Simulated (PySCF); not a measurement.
C5H7FSi

Input file:

```
{"job": {"kind": "nmr", "xc": "PBE0", "basis": "pcSseg-1"}, "charge": 0, "multiplicity": 1}
C      3.269943     0.243001     0.559120
C      2.147639     0.488645     0.203566
Si     0.425140     0.860405    -0.346361
C     -0.985734     0.308096     0.828000
C     -1.583665    -0.616212    -0.253366
C     -0.438384    -0.600343    -1.279007
F     -0.881619    -0.355546    -2.569772
H      4.251832     0.026124     0.869507
H      0.319795     2.167699    -0.988550
H     -0.643944    -0.251959     1.696623
H     -1.679728     1.065742     1.183656
H     -2.473523    -0.177728    -0.703172
H     -1.836683    -1.612476     0.106267
H      0.108253    -1.545920    -1.333656
```

Run with:

```sh
OMP_NUM_THREADS=1 python probes_run.py task.json out
```

Geometry: GFN2-xTB.

Theory: PySCF 2.14.0, PBE0/pcSseg-1, SCF density, gas phase, non-relativistic.

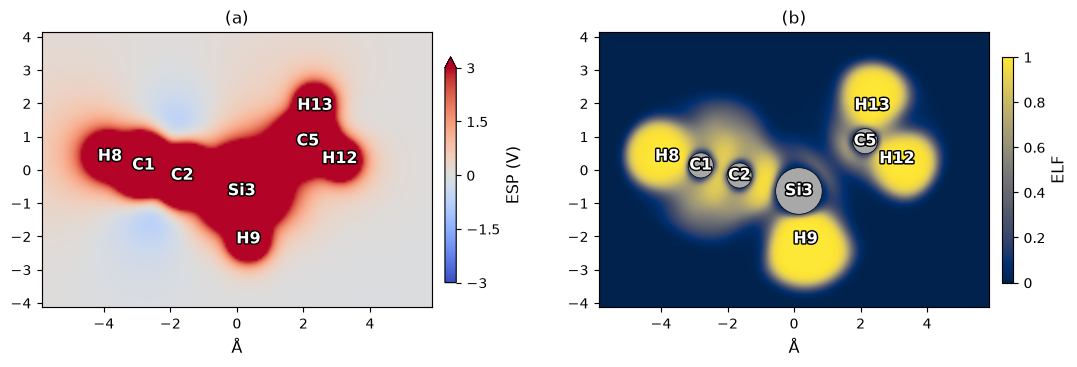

Figure 1. (a) electrostatic potential; (b) electron localisation function on the plane of atoms C2, Si3 and H9. Grey discs cover the atomic cores in the ELF map.

What does the map show?

Answer.
- The plane passes through C, Si and H nuclei.
- C–C (1.20 Å): the ELF peaks at about 0.85 between the atoms; a short, multiple covalent bond.
- C–Si (1.85 Å): the ELF peaks at about 0.95 between the atoms, as expected for a covalent bond.
- C–H (1.05 Å): the ELF climbs to about 1 towards the hydrogen, as it does in any bond to H (a covalent bond by its length).
- Si–H (1.46 Å): the ELF climbs to about 1 towards the hydrogen.
- In this plane, outside the dense part of the molecule, the potential is most negative (−0.7 V) near C2.

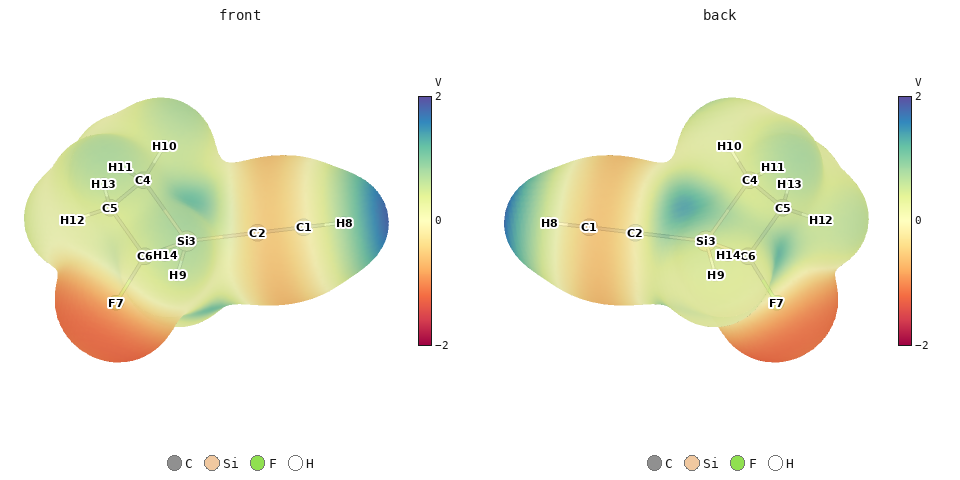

Figure 2. The molecular electrostatic potential painted on the density surface at 0.002 e/bohr³, seen from the front and from behind; red is negative and blue positive.

Where is the surface potential most negative and most positive?

Answer. The most negative region (about −1.2 V) lies over F7, the most positive (about +1.8 V) over H8.

What dipole moment does the calculation give?

Answer. Its dipole moment is 2.12 D.

Cost: the PBE0/pcSseg-1 NMR shielding run behind this (14 atoms in its input) needed 27 s of wall time on one thread of Arm Neoverse V1, with a peak memory of 0.73 GiB. The host was shared with other jobs.
